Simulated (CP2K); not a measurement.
**doublet [CH4S2]+: levels of theory compared**

Aim: a comparison of 4 runs (UHF/STO-3G, PM3, DFTB2, PM6) of doublet [CH4S2]+. 

The calculation is run with CP2K 2026.2.

8 further runs of the same task are left out: 7 that didn't finish, 1 set aside as unsound or not needed.

## 1. The structure to begin with

[CH4S2]+ has 7 atoms, charge +1, and is taken as a doublet. SMILES of the parent species: `CSS`. The coordinates come from a PBE0-D4/def2-TZVP relaxation. This is one conformer, not always the lowest. That shape belongs to the parent species and isn't relaxed for this state.

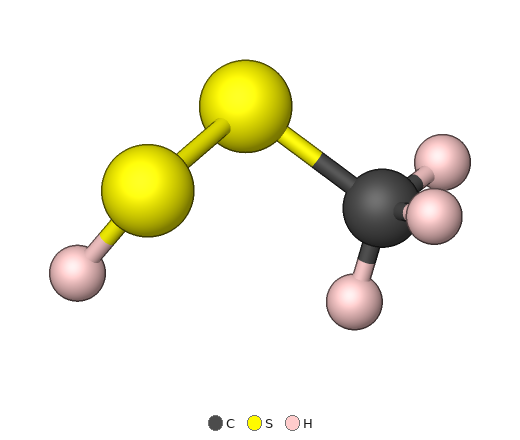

The structure, seen from a chosen angle (carbon dark grey, sulfur yellow, hydrogen pink).

## 2. A single-point energy at UHF/STO-3G (run 1)

Contents of job.inp:

```
&GLOBAL
   PROJECT job
   RUN_TYPE ENERGY
   PRINT_LEVEL MEDIUM
&END GLOBAL
&FORCE_EVAL
   METHOD QUICKSTEP
   &DFT
      BASIS_SET_FILE_NAME ./sto_3g.basis
      POTENTIAL_FILE_NAME POTENTIAL
      CHARGE 1
      MULTIPLICITY 2
      SPIN_POLARIZED T
      &QS
         METHOD GAPW
         EPS_DEFAULT 1.0E-10
      &END QS
      # plane-wave cutoff in Ry
      &MGRID
         CUTOFF 280
         REL_CUTOFF 50
         NGRIDS 4
      &END MGRID
      &POISSON
         PERIODIC NONE
         POISSON_SOLVER MULTIPOLE
      &END POISSON
      # self-consistent field
      &SCF
         SCF_GUESS ATOMIC
         EPS_SCF 1.0E-06
         MAX_SCF 40
         &OT
            MINIMIZER CG
            PRECONDITIONER FULL_SINGLE_INVERSE
            LINESEARCH 3PNT
         &END OT
         &OUTER_SCF
            EPS_SCF 1.0E-06
            MAX_SCF 10
         &END OUTER_SCF
      &END SCF
      &XC
         &XC_FUNCTIONAL NONE
         &END XC_FUNCTIONAL
         &HF
            FRACTION 1
            &SCREENING
               EPS_SCHWARZ 1.0E-10
            &END SCREENING
            &MEMORY
               MAX_MEMORY 1050
            &END MEMORY
         &END HF
      &END XC
      # extra output
      &PRINT
         &MOMENTS
            PERIODIC F
            REFERENCE COM
            MAX_MOMENT 1
         &END MOMENTS
         &MO_CUBES
            NLUMO 5
            NHOMO -1
            WRITE_CUBE F
         &END MO_CUBES
         &LOWDIN ON
         &END LOWDIN
         &HIRSHFELD OFF
         &END HIRSHFELD
      &END PRINT
   &END DFT
   &SUBSYS
      &CELL
         ABC 10.5 10.1 9.2
         PERIODIC NONE
      &END CELL
      &COORD
         C     -0.757700     0.531000    -0.254500
         S      0.410700     0.313400     1.100600
         S      1.938900    -0.712100     0.227800
         H     -1.170500    -0.425600    -0.574100
         H     -0.285300     1.039300    -1.094100
         H     -1.562500     1.156200     0.139800
         H      1.487600    -1.970200     0.408600
      &END COORD
      &TOPOLOGY
         &CENTER_COORDINATES
         &END CENTER_COORDINATES
      &END TOPOLOGY
      &KIND C
         BASIS_SET STO-3G
         POTENTIAL ALL
         LEBEDEV_GRID 194
         RADIAL_GRID 100
      &END KIND
      &KIND S
         BASIS_SET STO-3G
         POTENTIAL ALL
         LEBEDEV_GRID 194
         RADIAL_GRID 100
      &END KIND
      &KIND H
         BASIS_SET STO-3G
         POTENTIAL ALL
         LEBEDEV_GRID 194
         RADIAL_GRID 100
      &END KIND
   &END SUBSYS
&END FORCE_EVAL
```

Command:

```sh
OMP_NUM_THREADS=1 cp2k.psmp -i job.inp -o job.out
```

The program printed:

```text
CP2K| version string:                                       CP2K version 2026.2
[...]
 GLOBAL| Method name                                                        CP2K
[...]
 GLOBAL| Run type                                                         ENERGY
[...]
 DFT| Spin unrestricted (spin-polarized) Kohn-Sham calculation               UKS
 DFT| Multiplicity                                                             2
[...]
 DFT| Charge                                                                   1
[...]
 QS| Method:                                                                GAPW
[...]
 QS| Density cutoff [a.u.]:                                                140.0
[...]
 QS| Relative density cutoff [a.u.]:                                        25.0
[...]
                             - Atoms:                                          7
[...]
                             - Spherical basis functions:                     27
[...]
 Number of electrons:                                                         21
[...]
     1 OT CG       0.64E-01    0.8     0.92051132      -744.1381963915 -7.44E+02
[...]
    18 OT CG       0.66E-02    0.4     0.00000100      -825.8668877148 -1.69E-11
  *** SCF run converged in    18 steps ***
[...]
  Overlap energy of the core charge distribution:               0.00000288216492
  Self energy of the core charge distribution:               -378.64162671220885
  Core Hamiltonian energy:                                   -450.87600623083864
  Hartree energy:                                              95.23254724305254
  Exchange-correlation energy:                                  0.00000000000000
  Hartree-Fock Exchange energy:                               -56.59592788293507
[...]
 HOMO - LUMO gap [eV] :   10.352796
 ENERGY| Total FORCE_EVAL ( QS ) energy [hartree]           -825.866887714814425
[...]
```

Wall time 2.5 min (1 thread of Arm Neoverse V1, shared host); peak memory 0.54 GiB.

## 3. A single-point energy at PM3 (run 2)

Contents of molecule.xyz:

```xyz
7

C     -0.757700     0.531000    -0.254500
S      0.410700     0.313400     1.100600
S      1.938900    -0.712100     0.227800
H     -1.170500    -0.425600    -0.574100
H     -0.285300     1.039300    -1.094100
H     -1.562500     1.156200     0.139800
H      1.487600    -1.970200     0.408600
```

Contents of job.inp:

```
&GLOBAL
  PROJECT job
  RUN_TYPE ENERGY
  PRINT_LEVEL MEDIUM
&END

&FORCE_EVAL
  METHOD Quickstep
  &DFT
    CHARGE 1
    MULTIPLICITY 2
    UNRESTRICTED_KOHN_SHAM T
    &QS
      METHOD PM3
      EPS_DEFAULT 1.0E-10
      &SE
        &COULOMB
          CUTOFF [angstrom] 50
          RC_RANGE [angstrom] 0
        &END
        &EXCHANGE
          CUTOFF [angstrom] 50
          RC_RANGE [angstrom] 0
        &END
      &END
    &END
    &POISSON
      PERIODIC NONE
      POISSON_SOLVER ANALYTIC
    &END
    &SCF
      SCF_GUESS ATOMIC
      EPS_SCF 1.0E-06
      MAX_SCF 30
      &OT
        MINIMIZER DIIS
        PRECONDITIONER FULL_ALL
      &END
      &OUTER_SCF
        EPS_SCF 1.0E-06
        MAX_SCF 8
      &END
    &END
    &PRINT
      &MOMENTS
        PERIODIC F
        REFERENCE COM
        MAX_MOMENT 1
      &END
      &MO_CUBES
        NLUMO 3
        NHOMO -1
        WRITE_CUBE F
      &END
      &HIRSHFELD OFF
      &END
    &END
  &END
  &SUBSYS
    &CELL
      ABC 19.5 19.1 18.2
      PERIODIC NONE
    &END
    &TOPOLOGY
      COORD_FILE_NAME molecule.xyz
      COORD_FILE_FORMAT XYZ
      &CENTER_COORDINATES
      &END
    &END
  &END
&END
```

Command:

```sh
OMP_NUM_THREADS=1 cp2k.psmp job.inp > job.out
```

The program printed:

```text
CP2K| version string:                                       CP2K version 2026.2
[...]
 GLOBAL| Method name                                                        CP2K
[...]
 GLOBAL| Run type                                                         ENERGY
[...]
                             - Atoms:                                          7
[...]
                             - Spherical basis functions:                     16
[...]
 Number of electrons:                                                         10
[...]
     1 OT DIIS     0.15E+00    0.0     0.19656626       -17.1134751899 -1.71E+01
[...]
    21 OT DIIS     0.15E+00    0.0     0.00000048       -19.9572347592 -5.55E-10
  *** SCF run converged in    21 steps ***
  Core-core repulsion energy [eV]:                            874.74309886982815
  Core Hamiltonian energy [eV]:                              -788.77489819009759
  Two-electron integral energy [eV]:                        -1258.06435285476891
  Electronic energy [eV]:                                   -1417.80707461748193
  Total energy [eV]:                                         -543.06397574765390
  Atomic reference energy [eV]:                               552.63734929335487
  Heat of formation [kcal/mol]:                               220.76725605462238
[...]
 SE_DIPOLE| Moment [Debye]          0.08429311       2.25739681       1.52046583
 SE_DIPOLE| Derivative [a.u.]       0.00000000       0.00000000       0.00000000
 *** WARNING in qs_scf_post_se.F:140 :: Printing of MO cube files not ***
 *** implemented for Semi-Empirical method.                           ***
 ENERGY| Total FORCE_EVAL ( QS ) energy [hartree]            -19.957234759187315
[...]
```

It took 1.1 s on 1 thread of Arm Neoverse V1, shared host.

Run 3 isn't shown in full; the table further down has it.

## 4. A single-point energy at PM6 (run 4)

Contents of calc.inp:

```
&FORCE_EVAL
  METHOD Quickstep
  &DFT
    CHARGE 1
    MULTIPLICITY 2
    UKS T
    &QS
      METHOD PM6
      EPS_DEFAULT 1.0E-10
      &SE
        &COULOMB
          CUTOFF [angstrom] 50
          RC_RANGE [angstrom] 0
        &END
        &EXCHANGE
          CUTOFF [angstrom] 50
          RC_RANGE [angstrom] 0
        &END
      &END
    &END
    ! no periodic images
    &POISSON
      PERIODIC NONE
      POISSON_SOLVER ANALYTIC
    &END
    &SCF
      SCF_GUESS ATOMIC
      EPS_SCF 1.0E-07
      MAX_SCF 30
      &OT
        MINIMIZER DIIS
        PRECONDITIONER FULL_SINGLE_INVERSE
      &END
      &OUTER_SCF
        EPS_SCF 1.0E-07
        MAX_SCF 10
      &END
    &END
    &PRINT
      &MOMENTS
        PERIODIC F
        REFERENCE COM
        MAX_MOMENT 1
      &END
      &MO_CUBES
        NLUMO 5
        NHOMO -1
        WRITE_CUBE F
      &END
      &HIRSHFELD OFF
      &END
    &END
  &END
  &SUBSYS
    &CELL
      ABC 15.5 15.1 14.2
      PERIODIC NONE
    &END
    &COORD
      UNIT bohr
      C     -1.4318455     1.0034446    -0.4809353
      S      0.7761105     0.5922402     2.0798326
      S      3.6639900    -1.3456740     0.4304796
      H     -2.2119244    -0.8042674    -1.0848918
      H     -0.5391389     1.9639924    -2.0675494
      H     -2.9526971     2.1849013     0.2641837
      H      2.8111566    -3.7231384     0.7721421
    &END
    &TOPOLOGY
      &CENTER_COORDINATES
      &END
    &END
  &END
&END

&GLOBAL
  PROJECT_NAME calc
  RUN_TYPE ENERGY
  PRINT_LEVEL MEDIUM
&END
```

Command:

```sh
OMP_NUM_THREADS=1 cp2k.psmp -i calc.inp > calc.out 2>&1
```

The program printed:

```text
CP2K| version string:                                       CP2K version 2026.2
[...]
 GLOBAL| Method name                                                        CP2K
[...]
 GLOBAL| Run type                                                         ENERGY
[...]
                             - Atoms:                                          7
[...]
                             - Spherical basis functions:                     26
[...]
 Number of electrons:                                                         10
[...]
     1 OT DIIS     0.80E-01    0.0     0.16044994       -15.7732478857 -1.58E+01
[...]
    23 OT DIIS     0.80E-01    0.0     0.00000009       -19.0297387966 -2.88E-11
  *** SCF run converged in    23 steps ***
  Core-core repulsion energy [eV]:                            894.14981487652483
  Core Hamiltonian energy [eV]:                              -776.48219519459553
  Two-electron integral energy [eV]:                        -1270.98629353077604
  Electronic energy [eV]:                                   -1411.97534195998355
  Total energy [eV]:                                         -517.82552708345872
  Atomic reference energy [eV]:                               525.88212029335489
  Heat of formation [kcal/mol]:                               185.78946779902802
[...]
 SE_DIPOLE| Moment [Debye]          1.53155333       1.35376995      -0.12625682
 SE_DIPOLE| Derivative [a.u.]       0.00000000       0.00000000       0.00000000
 *** WARNING in qs_scf_post_se.F:140 :: Printing of MO cube files not ***
 *** implemented for Semi-Empirical method.                           ***
 ENERGY| Total FORCE_EVAL ( QS ) energy [hartree]            -19.029738796569660
[...]
```

Run time: 5.1 s. Hardware: 1 thread of Arm Neoverse V1, shared host.

## 5. All runs side by side

```tsv
run	level	scheme	iteration cap	energy (Eh)	wall time
1	UHF/STO-3G	GAPW	40	-825.866888	2.5 min
2	PM3	–	30	-19.957235	1.1 s
3	DFTB2	–	50	-7.715473	2.5 s
4	PM6	–	30	-19.029739	5.1 s
```

## 6. Outcome

| quantity | value |
| --- | --- |
| run 4: total energy | -19.02974 Eh |
| run 4: heat of formation | 185.8 kcal/mol |

What this shows: In run 1 the basis is minimal, so the values are rough. Force-field and semi-empirical energies have zeros of their own, so their totals don't compare. All runs together took 2.7 min, the longest 2.5 min.
